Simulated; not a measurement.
## CsLi3Cl4 (Cmcm):V_Li (site 1), thermodynamic levels from a 64-atom cell

Wanted: the transition levels of a vacancy in CsLi3Cl4 (Cmcm), from a cell of 64 host atoms with 1 Li taken out.

Main program and level: unnamed code; place-levels on PBEsol runs: charge-transition levels and formation energies with image-charge correction and potential alignment at the atomic sites.

**1. Starting point**

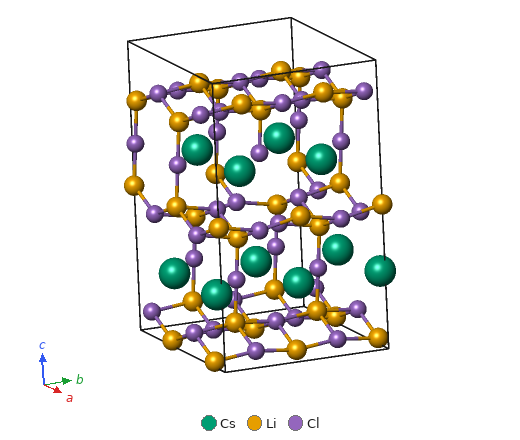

The cell as given, slightly off an axis (caesium teal, lithium orange, chlorine purple). Some periodic images of atoms are drawn too.

The cell holds 63 atoms: 8 Cs, 23 Li and 32 Cl. Its edges and angles: a = 8.872 Å, b = 10.316 Å, c = 15.848 Å, α = 90.0°, β = 98.0°, γ = 90.0°. It derives from CsLi3Cl4 (space group Cmcm). Nearest the centre at fractional (0.387, 0.375, 0.547): Cl13 at 2.36 Å, Cl9 at 2.43 Å, Cl41 at 2.43 Å, Cl14 at 2.62 Å, Cl30 at 2.62 Å, Li34 at 3.71 Å, Li50 at 3.71 Å, Li3 at 3.71 Å.

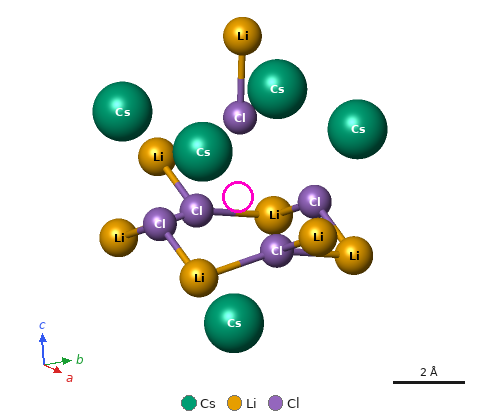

The atoms within 5 Å of the centre. A ring marks the centre wherever it is empty.

Structure file:

```xyz
63
Lattice="8.8723 0.0000 0.0000 0.0000 0.0000 -10.3156 -2.2181 15.6918 0.0000" Properties=species:S:1:pos:R:3 pbc="T T T"
Cs    0.0000   10.8640   -1.2895
Cs    2.2181    4.8279   -3.8684
Li    0.0000    7.1050   -1.2895
Li    2.2181   13.3716   -3.8684
Li    0.0000   14.6397   -1.2895
Li    2.2181    1.0521   -3.8684
Li    0.0000    2.3202   -1.2895
Cl    0.0000    4.7410   -1.2895
Cl    0.0000    7.5825   -3.8684
Cl    0.0000   14.3721   -3.8684
Cl    2.2181    1.3198   -1.2895
Cl    2.2181   13.6154   -1.2895
Cl    2.2181   10.9509   -3.8684
Cl    2.2181    8.1093   -1.2895
Cl    0.0000    2.0764   -3.8684
Cs    0.0000   10.8640   -6.4473
Cs    2.2181    4.8279   -9.0262
Li    0.0000    7.1050   -6.4473
Li    2.2181   13.3716   -9.0262
Li    0.0000   14.6397   -6.4473
Li    2.2181    8.5869   -9.0262
Li    2.2181    1.0521   -9.0262
Li    0.0000    2.3202   -6.4473
Cl    0.0000    4.7410   -6.4473
Cl    0.0000    7.5825   -9.0262
Cl    0.0000   14.3721   -9.0262
Cl    2.2181    1.3198   -6.4473
Cl    2.2181   13.6154   -6.4473
Cl    2.2181   10.9509   -9.0262
Cl    2.2181    8.1093   -6.4473
Cl    0.0000    2.0764   -9.0262
Cs    4.4362   10.8640   -1.2895
Cs    6.6543    4.8279   -3.8684
Li    4.4362    7.1050   -1.2895
Li    6.6543   13.3716   -3.8684
Li    4.4362   14.6397   -1.2895
Li    6.6543    8.5869   -3.8684
Li    6.6543    1.0521   -3.8684
Li    4.4362    2.3202   -1.2895
Cl    4.4362    4.7410   -1.2895
Cl    4.4362    7.5825   -3.8684
Cl    4.4362   14.3721   -3.8684
Cl    6.6543    1.3198   -1.2895
Cl    6.6543   13.6154   -1.2895
Cl    6.6543   10.9509   -3.8684
Cl    6.6543    8.1093   -1.2895
Cl    4.4362    2.0764   -3.8684
Cs    4.4362   10.8640   -6.4473
Cs    6.6543    4.8279   -9.0262
Li    4.4362    7.1050   -6.4473
Li    6.6543   13.3716   -9.0262
Li    4.4362   14.6397   -6.4473
Li    6.6543    8.5869   -9.0262
Li    6.6543    1.0521   -9.0262
Li    4.4362    2.3202   -6.4473
Cl    4.4362    4.7410   -6.4473
Cl    4.4362    7.5825   -9.0262
Cl    4.4362   14.3721   -9.0262
Cl    6.6543    1.3198   -6.4473
Cl    6.6543   13.6154   -6.4473
Cl    6.6543   10.9509   -9.0262
Cl    6.6543    8.1093   -6.4473
Cl    4.4362    2.0764   -9.0262
```

Known beforehand: the electronic dielectric constant, (2.81, 2.74, 2.87), and the static one, (6.25, 6.26, 23.88), from a response run on this crystal (DFPT, PBEsol) at that run's own cell.

The cell's shortest repeat is 8.9 Å.

**2. Charge states**

Levels follow from differences of total energies between charge states, each relaxed by itself.

Random displacements of about 0.05 Å break the site symmetry at the start, so that the relaxation can reach a distorted minimum if there is one. Forces are taken at one point at (¼, ¼, ¼). The cell holds 1 electron more than the neutral one, with a uniform background that keeps it neutral on the whole.

The sampling was tested on the host first: at the k-points planned (1x1x1 shifted 0.25 0.25 0.25) its energy lies 0.000 eV an atom from the dense-mesh value, under the bound of 0.02 eV set for this test; that bounds the host's error, not the defect's.

One of the inputs; charge, spin and start change from state to state.

qm1.relax/input.yaml

```yaml
crystal:
  lattice:
    - [4.43617363, 0.0, 0.0]
    - [0.0, 0.0, -5.1578145]
    - [-2.21808682, 15.6918361, 0.0]
  atoms:
    - { symbol: Cs, position: [0.34616594, 0.25, 0.69233188] }
    - { symbol: Cs, position: [0.65383406, 0.75, 0.30766812] }
    - { symbol: Li, position: [0.22639078, 0.25, 0.45278156] }
    - { symbol: Li, position: [0.92606862, 0.75, 0.85213724] }
    - { symbol: Li, position: [0.46647611, 0.25, 0.93295221] }
    - { symbol: Li, position: [0.77360922, 0.75, 0.54721844] }
    - { symbol: Li, position: [0.53352389, 0.75, 0.06704779] }
    - { symbol: Li, position: [0.07393138, 0.25, 0.14786276] }
    - { symbol: Cl, position: [0.15106476, 0.25, 0.30212952] }
    - { symbol: Cl, position: [0.24160677, 0.75, 0.48321354] }
    - { symbol: Cl, position: [0.45794775, 0.75, 0.91589549] }
    - { symbol: Cl, position: [0.54205225, 0.25, 0.08410451] }
    - { symbol: Cl, position: [0.93383816, 0.25, 0.86767633] }
    - { symbol: Cl, position: [0.84893524, 0.75, 0.69787048] }
    - { symbol: Cl, position: [0.75839323, 0.25, 0.51678646] }
    - { symbol: Cl, position: [0.06616184, 0.75, 0.13232367] }
  supercell: [2, 2, 1]
  defects: [{ vacancy: 5 }]
total_charge: -1
basis:
  ecutwfc: 420
  xc_grid: 2
hamiltonian:
  xc: pbesol
kpoints:
  mp_grid: { grid: [1, 1, 1], shift: [0.25, 0.25, 0.25] }
scf:
  occupations: { method: fixed }
  max_iter: 100
output:
  forces: true
  charged_corrections: { epsilon: [2.81, 2.74, 2.87], static_epsilon: [6.25, 6.26, 23.88] }
relax:
  f_tol: 0.02
  max_steps: 80
  random_displacement: { amplitude: 0.05, seed: 4415 }
checkpoint:
  write: "../qm1.relax.run"
  compress: false
  write_wavefunctions: true
  write_every: 100000
```

Started as:

```sh
dft run input.yaml --threads 4 --pin off --max-ram 7536MiB --backend cpu --events-out ev --progress --plain --runs-dir out
```

Defect states can disperse in a cell of this size, so the energy is taken again at a 2×2×2 shifted mesh, on the relaxed structure.

The run of this state that the levels use, under PBEsol:

qm1.point/input.yaml

```yaml
crystal:
  checkpoint: "../qm1.relax.run"
  host: checkpoint
total_charge: -1
basis:
  ecutwfc: 420
  xc_grid: 2
hamiltonian:
  xc: pbesol
kpoints:
  mp_grid: { grid: [2, 2, 2], shift: [0.5, 0.5, 0.5] }
scf:
  occupations: { method: fermi_dirac, width: 0.01 }
  max_iter: 100
output:
  forces: true
  eigenvalues: true
  charged_corrections:
    epsilon: [2.81, 2.74, 2.87]
    static_epsilon: [6.25, 6.26, 23.88]
    defect_position: [0.386805, 0.375, 0.547218]
  eigenstates: { localisation: true }
  populations: true
  band_densities: [{ bands: [v1, v1] }, { bands: [c1, c1] }]
  write_density: true
  write_potential: true
  volumetric_format: npy
  elf: true
checkpoint:
  read: "../qm1.relax.run"
  write: "../qm1.point.run"
  compress: false
  write_wavefunctions: false
  write_every: 100000
```

Relaxations under PBEsol at one point at (¼, ¼, ¼); times on 4 threads of Arm Neoverse V1, shared host:

```tsv
charge	moment (μB)	occupations	outcome	steps	largest displacement against the far atoms (Å)	time
−1	0	fixed	converged	7	0.27	85 s
0	1	fixed	converged	7	0.26	4.8 min
+1	0	fixed	not converged	-	-	85 s
+1	0	fermi-dirac	converged	7	0.30	2.8 min
+1	2	fixed	converged	9	0.40	7 min
```

Single points under PBEsol at a 2×2×2 shifted mesh; times on 4 threads of Arm Neoverse V1, shared host:

```tsv
charge	moment (μB)	occupations	outcome	time
−1	0	fermi-dirac	converged	1.8 min
0	1	fermi-dirac	converged	4.8 min
+1	0	fermi-dirac	converged	2.7 min
+1	2	fermi-dirac	converged	4.5 min
```

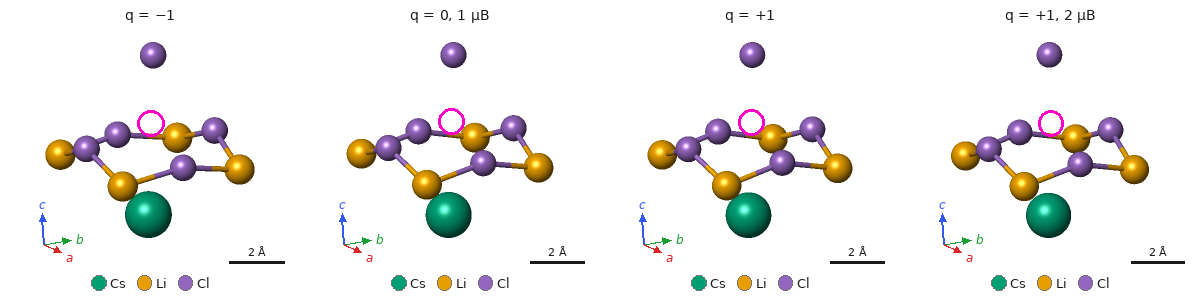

The structures near the centre after relaxation with PBEsol, by charge. A ring marks the centre wherever it is empty. Bonds to atoms that aren't drawn are left out.

Distances (Å) from the ideal centre to the nearest atoms after relaxation with PBEsol:

```tsv
charge	moment (μB)	1.	2.	3.	4.	5.	6.
−1	0	Cl 2.56	Cl 2.57	Cl 2.59	Cl 2.80	Cl 2.80	Cs 3.48
0	1	Cl 2.49	Cl 2.49	Cl 2.57	Cl 2.83	Cl 2.83	Li 3.60
+1	0	Cl 2.47	Cl 2.47	Cl 2.64	Cl 2.83	Cl 2.87	Li 3.60
+1	2	Cl 2.51	Cl 2.51	Cl 2.72	Cl 2.73	Cl 2.82	Li 3.60
```

**3. Levels against the band edges, PBEsol**

A charged cell interacts with its images and the background, and its potential has another zero than the host's. place-levels removes the first by a point-charge model, screened by the static dielectric constant since the ions have relaxed around the charge, and the second by comparing potentials at atoms far from the defect.

The host is a run of the defect-free crystal in the same cutoffs, grids and k-points, so that basis and sampling errors cancel in part in the differences. The host is run in a cell of 16 atoms on a matching mesh. Its band edges are searched through the zone by a band path, so the gap is smaller than, or equal to, that on the mesh. Chemical potentials are energies per atom of Li (bcc), run with the same functional and cutoff.

levels.point.yaml

```yaml
host:
  run: host.point.run
states: [qm1.point.run, q0_M1.point.run, qp1.point.run, qp1_M2.point.run]
geometry_from:
  qm1.point.run: qm1.relax.run
  q0_M1.point.run: q0_M1.relax.run
  qp1.point.run: qp1.relax_smeared.run
  qp1_M2.point.run: qp1_M2.relax.run
  host.point.run: host.relax.run
chemical_potentials:
  Li:
    energy: -202.99658
    dataset: "<sha256 of the dataset>"
epsilon: [2.81, 2.74, 2.87]
static_epsilon: [6.25, 6.26, 23.88]
vertical:
  - { from: qm1.point.run, to: qm1.point_neutral.run }
  - { from: qp1.point.run, to: qp1.point_neutral.run }
  - { from: qp1_M2.point.run, to: qp1_M2.point_neutral.run }
```

Started as:

```sh
dft place-levels levels.point.yaml -- --threads 4 --pin off --max-ram 7536MiB
```

Numbers of over 12 decimals in the logs are rounded to 6 here.

Output:

```text
[... repeated set-up lines and file paths are left out, and long positions are rounded to six places ...]
(+1/0) 0.005 eV beneath the valence edge (-0.118 eV without the band-filling correction), in the valence band
(0/-1) 0.136 eV above the valence edge, 5.227 eV under the conduction edge
formation energy of charge +1: +4.646 eV with the Fermi level at the valence edge
formation energy of charge 0: +4.641 eV with the Fermi level at the valence edge
formation energy of charge -1: +4.777 eV with the Fermi level at the valence edge
vertical -1 to 0: no energy, since no alignment is typed
  the change from vertical[0].from (qm1.point.run) to vertical[0].to (qm1.point_neutral.run): by its potential at epsilon [2.81, 2.74, 2.87] it stands at 0.430 0.377 0.540, with an rms radius of about 6.4 Å (3.2 4.4 3.3 Å across the planes of the cell's [...]
vertical +1 to 0: no energy, since no alignment is typed
  the change from vertical[1].from (qp1.point.run) to vertical[1].to (qp1.point_neutral.run): by its potential at epsilon [2.81, 2.74, 2.87] it is spread over the cell along a vector, with an rms radius of about 9.0 Å (3.9 5.0 6.4 Å across the planes of the [...]
vertical +1 to 0: no energy, since no alignment is typed
  the change from vertical[2].from (qp1_M2.point.run) to vertical[2].to (qp1_M2.point_neutral.run): by its potential at epsilon [2.81, 2.74, 2.87] it stands at 0.442 0.147 0.570, with an rms radius of about 6.9 Å (3.0 4.0 4.7 Å across the planes of the cell's [...]
  edges by pbesol, gap 5.364 eV; the host is sampled to repeats of 27.21 Å
  the defect's cells are sampled to repeats of 27.21 Å, like sampling
  charge +1: -83417.3722 eV with its correction of -0.075 eV, at epsilon [6.25, 6.26, 23.88], aligned at sites: -0.1885 eV, mean over 49 atomic sites at or beyond 4.44 Å from the defect at [0.3868, 0.3750, 0.5472], with +0.000000 for the charge's moments and [...]
  states[3] (qp1_M2.point.run): levels filled in part (TS 0.009 eV): its energy is of no whole electron's
  charge 0: +0.000 eV for its dipole among its images, +0.000 omitted
  states[1] (q0_M1.point.run): levels filled in part (TS 0.007 eV): its energy is of no whole electron's
  charge -1: -83413.6808 eV with its correction of +0.147 eV, at epsilon [6.25, 6.26, 23.88], aligned at sites: -0.0334 eV, mean over 49 atomic sites at or beyond 4.44 Å from the defect at [0.3868, 0.3750, 0.5472], with -0.002451 for the charge's moments and [...]
  charge +1: states[2] (qp1.point.run) stands 0.000 eV higher, with a moment of 0.00 μB against 2.00
  states[2] (qp1.point.run): levels filled in part (TS 0.027 eV): its energy is of no whole electron's
  of states[3] (qp1_M2.point.run): it parts from the run at its places by a charge that spreads by about 4 Å along one vector (1.8 Å or more is wide), by its potential at epsilon [2.81, 2.74, 2.87], taken for that of held ions (one typed too small widens it), [...]
  of states[0] (qm1.point.run): it parts from the run at its places by a charge that spreads by about 4.4 Å along one vector (1.8 Å or more is wide), by its potential at epsilon [2.81, 2.74, 2.87], taken for that of held ions (one typed too small widens it), [...]
  of states[2] (qp1.point.run): it parts from the run at its places by a charge that spreads by about 5 Å along one vector (1.8 Å or more is wide), by its potential at epsilon [2.81, 2.74, 2.87], taken for that of held ions (one typed too small widens it), [...]
  of vertical[0].from (qm1.point.run): it parts from the run at its places by a charge that spreads by about 4.4 Å along one vector (1.8 Å or more is wide), by its potential at epsilon [2.81, 2.74, 2.87], taken for that of held ions (one typed too small [...]
  vertical[0].to (qm1.point_neutral.run): levels filled in part (TS 0.014 eV): its energy is of no whole electron's
  vertical[1].from (qp1.point.run): levels filled in part (TS 0.027 eV): its energy is of no whole electron's
  of vertical[1].from (qp1.point.run): it parts from the run at its places by a charge that spreads by about 5 Å along one vector (1.8 Å or more is wide), by its potential at epsilon [2.81, 2.74, 2.87], taken for that of held ions (one typed too small widens [...]
  vertical[1].to (qp1.point_neutral.run): levels filled in part (TS 0.007 eV): its energy is of no whole electron's
  vertical[2].from (qp1_M2.point.run): levels filled in part (TS 0.009 eV): its energy is of no whole electron's
  of vertical[2].from (qp1_M2.point.run): it parts from the run at its places by a charge that spreads by about 4 Å along one vector (1.8 Å or more is wide), by its potential at epsilon [2.81, 2.74, 2.87], taken for that of held ions (one typed too small [...]
  vertical[2].to (qp1_M2.point_neutral.run): levels filled in part (TS 0.009 eV): its energy is of no whole electron's
  of vertical[2].to (qp1_M2.point_neutral.run): it set out from the moments of a save, which an earlier run chose (saved_moments_taken)
```

Wall time 0.46 s (4 threads of Arm Neoverse V1, shared host).

Under PBEsol the gap is 5.36 eV, (+1/0) -0.01 (outside the gap) (with band filling), (0/−1) 0.14 eV.

Levels between the charges placed, in eV above the valence top:

```tsv
	gap (eV)	(+1/0)	(0/−1)
PBEsol	5.36	-0.01	0.14
```

Corrections by state:

```tsv
charge	moment (μB)	image terms and alignment (eV)	band filling (eV)	ε used	over the lowest of its charge, as the program ranks them, band filling apart (eV)
+1	2.0	-0.075	-0.112	principal values (6.25, 6.26, 23.88)	0.000
0	1.0	0.000	-	-	0.000
−1	0.0	0.147	-	principal values (6.25, 6.26, 23.88)	0.000
+1	0.0	-0.117	-	principal values (6.25, 6.26, 23.88)	0.000
```

The charged structures listed were also run neutral, and place-levels reads from each pair, by the potential or the spins, how wide the charge is by which they differ; that can be the carrier of either run.

```tsv
charge	rms radius (Å)	spread where it is widest against the cell (Å)	wide from (Å)	reading
+1	6.9	4.03	1.79	wide
−1	6.4	4.40	1.79	wide
```

The neutral runs of these pairs need not share the spin of the lowest neutral state, and very wide values only mean spread over the cell.

From the program's caveats on the states, each cut to its opening words:

- charge +1 (2 μB): it parts from the run at its places by a charge that spreads by about 4 Å along one vector (1.8 Å or more is wide), by its potential at epsilon [2.81, 2.74, [...]
- charge +1 (2 μB): a band-filling correction moves a carrier to the host's band edge, which changes its energy by -0.112 eV
- charge +1 (2 μB): its alignment with the host at atomic sites is doubtful: the mean over the far sites moves by +0.0529 eV from their farther parts to their nearer, more than [...]
- charge −1: it parts from the run at its places by a charge that spreads by about 4.4 Å along one vector (1.8 Å or more is wide), by its potential at epsilon [2.81, 2.74, [...]
- charge +1: it parts from the run at its places by a charge that spreads by about 5 Å along one vector (1.8 Å or more is wide), by its potential at epsilon [2.81, 2.74, [...]
- charge +1: its alignment with the host at atomic sites is doubtful: the mean over the far sites moves by +0.0931 eV from their farther parts to their nearer, more than [...]

[end of part 1 of 2]

[Logs are printed without paths, hosts, clocks, repeated set-up lines and the standing remarks that a program may print on its own settings, such as how far it seeks lower states.]

[Hosts, paths, dates, database ids (printed as entryN), source tags and the programs' standing remarks are cut or masked in the printed files.]

[Where a table of states has a column of steps, it counts the stored structures, which are thinned; the runs took as many ionic steps or more.]

[A defect's name tells the site on which it was built; relaxed atoms can leave that site.]

[For some hosts the program warned that the k-mesh of the response run may be too coarse for force constants and the static dielectric constant; such warnings are not shown here.]
